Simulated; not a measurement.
SiH$_{5}$OF: geometry relaxation (part 2 of 2)

SiH$_{5}$OF; RKS PBE-D4/6-31G*. The input holds or restrains some coordinates. It belongs to a series of runs on one base structure; here: pulled along the bonds that form and break, towards end B.

### Trajectory as extended XYZ, continued
```
8
Properties=species:S:1:pos:R:3:forces:R:3 step=6 energy=-12712.58566
Si    0.1707   -0.2776   -0.4242   -0.2988   0.4356  -0.8716
F     0.0074   -0.0123    2.3566    0.0529  -0.0858   0.0771
H     1.4710    0.2409   -0.9782   -0.1625  -0.2427  -0.4160
O    -0.6781    1.1874   -0.3851   -0.0720  -0.2248   0.3845
H    -1.6330    1.0614   -0.5795    0.2587  -0.0651   0.3257
H    -0.8786   -1.2148   -1.0019    0.3674   0.0946  -0.4832
H     0.7812   -1.3175    0.4527   -0.0289  -0.0812   1.0135
H     0.5227   -0.7999    2.2161   -0.1169   0.1694  -0.0300
8
Properties=species:S:1:pos:R:3:forces:R:3 step=7 energy=-12712.88967
Si    0.1867   -0.3003   -0.4557   -0.3075   0.4281  -0.9326
F    -0.0344    0.0387    2.3225    0.0050  -0.0048   0.2824
H     1.4502    0.1802   -1.1158   -0.1225  -0.2344  -0.1715
O    -0.6571    1.1518   -0.2732    0.0434  -0.2504   0.2150
H    -1.6152    1.0380   -0.4367    0.1212  -0.0480   0.2255
H    -0.7926   -1.2094   -1.1792    0.3235   0.0925  -0.2189
H     0.7330   -1.2839    0.5175    0.0113  -0.0879   0.6129
H     0.4926   -0.7475    2.2771   -0.0745   0.1050  -0.0128
8
Properties=species:S:1:pos:R:3:forces:R:3 step=8 energy=-12713.01984
Si    0.1925   -0.3069   -0.4949   -0.0356   0.1627  -0.9659
F    -0.0729    0.0690    2.2750   -0.2817   0.3914   0.4487
H     1.4508    0.1190   -1.2021   -0.1334  -0.1084  -0.0139
O    -0.6310    1.1356   -0.2541   -0.1430  -0.1417   0.0746
H    -1.6011    1.0018   -0.2411    0.1669   0.0523   0.1470
H    -0.7096   -1.2140   -1.3075    0.1582   0.0838  -0.0646
H     0.6758   -1.2346    0.5557    0.0987  -0.1956   0.3695
H     0.4589   -0.7022    2.3256    0.1699  -0.2445   0.0047
8
Properties=species:S:1:pos:R:3:forces:R:3 step=9 energy=-12713.06693
Si    0.2012   -0.3257   -0.5197    0.0006   0.3067  -0.9890
F    -0.1565    0.0944    2.2341   -0.3423   0.3659   0.4803
H     1.4546    0.0910   -1.2367   -0.1217  -0.0573  -0.0115
O    -0.6096    1.1211   -0.2659   -0.1177  -0.1658   0.0447
H    -1.5540    0.9787   -0.0487    0.1727   0.0869   0.0971
H    -0.6777   -1.2244   -1.3544    0.0794  -0.0166  -0.0343
H     0.6841   -1.2262    0.5502    0.1285  -0.2634   0.3960
H     0.4213   -0.6413    2.2977    0.2005  -0.2565   0.0167
8
Properties=species:S:1:pos:R:3:forces:R:3 step=10 energy=-12713.10983
Si    0.2107   -0.3340   -0.5450   -0.0137   0.1862  -1.0252
F    -0.2561    0.0883    2.1961   -0.3295   0.2448   0.5312
H     1.4395    0.0751   -1.2948   -0.0106  -0.0204  -0.0250
O    -0.5922    1.1109   -0.2904   -0.5410  -0.1189   0.2734
H    -1.4767    0.9756    0.1303    0.5499   0.1588  -0.1287
H    -0.6404   -1.2570   -1.3771    0.0111  -0.0429  -0.0061
H     0.6911   -1.1998    0.5521    0.2111  -0.2711   0.3836
H     0.3873   -0.5914    2.2855    0.1227  -0.1366  -0.0031
8
Properties=species:S:1:pos:R:3:forces:R:3 step=11 energy=-12713.14049
Si    0.2145   -0.3435   -0.5618   -0.0452   0.2634  -1.0851
F    -0.3721    0.0783    2.1582   -0.2460   0.0594   0.5982
H     1.4147    0.0656   -1.3516    0.0292   0.0036  -0.0440
O    -0.5937    1.0945   -0.2811    1.1586   0.0295  -0.8680
H    -1.3509    0.9744    0.2769   -1.1123  -0.0583   0.9596
H    -0.6217   -1.2930   -1.3793   -0.0212  -0.0327   0.0555
H     0.7333   -1.1728    0.5448    0.2464  -0.2670   0.4226
H     0.3393   -0.5357    2.2504   -0.0095   0.0021  -0.0389
8
Properties=species:S:1:pos:R:3:forces:R:3 step=12 energy=-12713.16868
Si    0.2269   -0.3502   -0.5844   -0.0710   0.1890  -1.0771
F    -0.4935    0.0405    2.1140   -0.0720  -0.1496   0.6935
H     1.4024    0.0541   -1.4132    0.0320  -0.0341  -0.0938
O    -0.5787    1.0885   -0.3150   -1.2800  -0.1309   1.4724
H    -1.2579    0.9995    0.4462    1.3576   0.1882  -1.3953
H    -0.6147   -1.3404   -1.3485    0.0049  -0.0211   0.0828
H     0.7947   -1.1276    0.5383    0.2734  -0.2250   0.4420
H     0.2842   -0.4967    2.2192   -0.2450   0.1834  -0.1246
8
Properties=species:S:1:pos:R:3:forces:R:3 step=13 energy=-12713.29489
Si    0.2657   -0.3196   -0.5870   -0.1761   0.2149  -0.7915
F    -0.6402   -0.0863    2.0672   -0.2789  -0.1292   0.5836
H     1.3463    0.0150   -1.5672   -0.0424  -0.0090  -0.0452
O    -0.5208    1.1272   -0.2980   -0.6499  -0.0520   0.8240
H    -1.1685    1.0390    0.4639    0.8654   0.1106  -0.8399
H    -0.6436   -1.3671   -1.1551   -0.0549  -0.0856  -0.0250
H     0.9437   -0.9954    0.5422    0.4186  -0.1604   0.4229
H     0.1808   -0.5450    2.1905   -0.0819   0.1106  -0.1289
8
Properties=species:S:1:pos:R:3:forces:R:3 step=14 energy=-12713.39353
Si    0.2766   -0.3200   -0.5550   -0.3411  -0.1379  -1.1034
F    -0.7879   -0.2184    2.0531    0.2206  -0.2318   0.3098
H     1.2745   -0.0165   -1.6285   -0.0328  -0.0358  -0.0545
O    -0.4570    1.1545   -0.2627    0.1283  -0.0785  -0.0528
H    -1.0885    1.0851    0.4760   -0.0365   0.0179   0.2165
H    -0.6881   -1.4088   -1.0701    0.3832   0.3911   0.3746
H     1.1077   -0.9046    0.5397    0.1425  -0.1228   0.3910
H     0.1261   -0.5036    2.1041   -0.4642   0.1979  -0.0812
8
Properties=species:S:1:pos:R:3:forces:R:3 step=15 energy=-12713.45595
Si    0.3041   -0.3053   -0.5595   -0.3316   0.1252  -0.7899
F    -0.9079   -0.3393    1.9609   -0.7675   0.0956   0.2212
H     1.2065   -0.0629   -1.7244    0.0119  -0.0256  -0.0518
O    -0.4149    1.1677   -0.2402    0.0241   0.0539   0.0201
H    -0.9570    1.0911    0.5714   -0.0368   0.0146   0.0458
H    -0.6618   -1.4180   -0.8721    0.0842   0.0380   0.0154
H     1.1746   -0.7831    0.5423    0.3942  -0.2009   0.4834
H     0.0197   -0.4824    1.9781    0.6216  -0.1008   0.0558
8
Properties=species:S:1:pos:R:3:forces:R:3 step=16 energy=-12713.45836
Si    0.3058   -0.3020   -0.5611   -0.2964   0.2570  -0.7166
F    -0.9176   -0.3434    1.9558   -0.7000   0.0921   0.2244
H     1.1959   -0.0769   -1.7421   -0.0079  -0.0009   0.0041
O    -0.4091    1.1751   -0.2365    0.0208  -0.0066  -0.0326
H    -0.9500    1.1056    0.5775    0.0066  -0.0166   0.0083
H    -0.6480   -1.4225   -0.8546   -0.0036  -0.0138  -0.0082
H     1.1783   -0.7617    0.5464    0.4229  -0.2180   0.4684
H     0.0080   -0.5066    1.9711    0.5575  -0.0933   0.0522
```

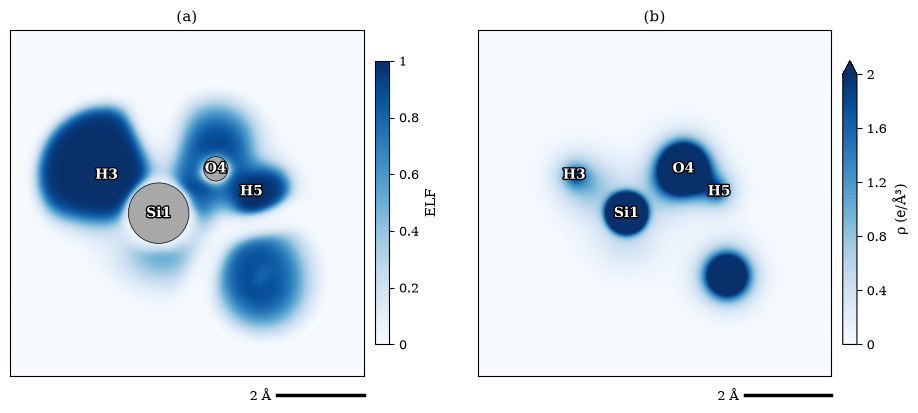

(a) electron localisation function; (b) electron density on the plane of atoms Si1, O4 and H5. Grey discs, where drawn, cover atomic cores. Si–O (1.67 Å): ρ at the midpoint is about 1.1 e/Å³; the ELF peaks at about 0.90 between the atoms (a shared but strongly polarised pair). Si–H (1.50 Å): ρ is about 0.78 e/Å³ halfway; the ELF climbs to about 1 towards the hydrogen.

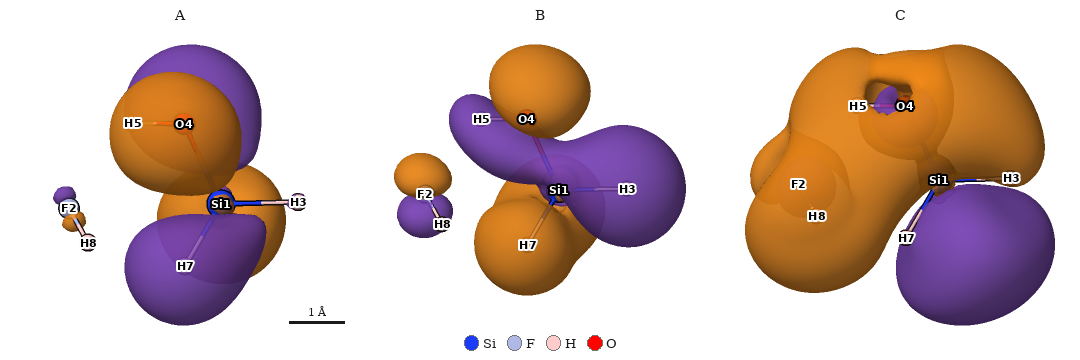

Three frontier orbitals at ±0.06 Å⁻³ᐟ² (orange and purple are the two phases). B is the HOMO−1 (−7.79 eV). Its weight (Hirshfeld) is mainly on O4 (40 %), Si1 (25 %) and H3 (15 %). A is the HOMO (−6.88 eV). C is the LUMO (−0.48 eV). It lies mainly on Si1 (45 %), H8 (10 %), O4 (10 %) and F2 (10 %). The HOMO–LUMO gap is 6.40 eV between the orbital energies.

This output came from the following input.

### Input file
```yaml
crystal:
  periodic: [false, false, false]
  atoms:
    - { symbol: Si, position_ang: [0.0, 0.0, 0.0] }
    - { symbol: F, position_ang: [0.0, 0.0, 1.94] }
    - { symbol: H, position_ang: [1.3768, 0.0, -0.4862] }
    - { symbol: O, position_ang: [-0.7913, 1.3709, -0.5594] }
    - { symbol: H, position_ang: [-1.7491, 1.1401, -0.7818] }
    - { symbol: H, position_ang: [-0.6877, -1.1914, -0.4862] }
    - { symbol: H, position_ang: [0.9186, -1.3949, 0.555] }
    - { symbol: H, position_ang: [0.696, -1.057, 1.4751] }
basis:
  gaussian: { orbitals: "6-31G*" }
hamiltonian:
  xc: pbe
  dispersion: d4
relax:
  f_tol: 0.15
  max_steps: 25
  restrain:
    - { distance: [0, 6], at: 1.46, k: 30.0 }
    - { distance: [7, 1], at: 0.92, k: 30.0 }
    - { distance: [0, 1], at: 2.79, k: 30.0 }
    - { distance: [7, 6], at: 1.86, k: 30.0 }
output:
  orbitals: {}
```

Launched with:
```bash
dft run input.yaml --threads 1 --pin off --max-ram 2048MiB --backend cpu --events-out ev --progress --plain --runs-dir out
```

### Summary

| quantity | value |
| --- | --- |
| outcome | converged under the restraints of the input |
| total energy | −12713.4584 eV |
| mean-field energy | −12713.3592 eV |
| largest force (length of the vector) at the end, held atoms and coordinates included | 0.817 eV/Å |
| hardware | 1 thread of AMD EPYC (Zen 5), 32 GiB of memory available, shared host |
| wall time | 12 s |
| peak memory | 0.14 GiB |
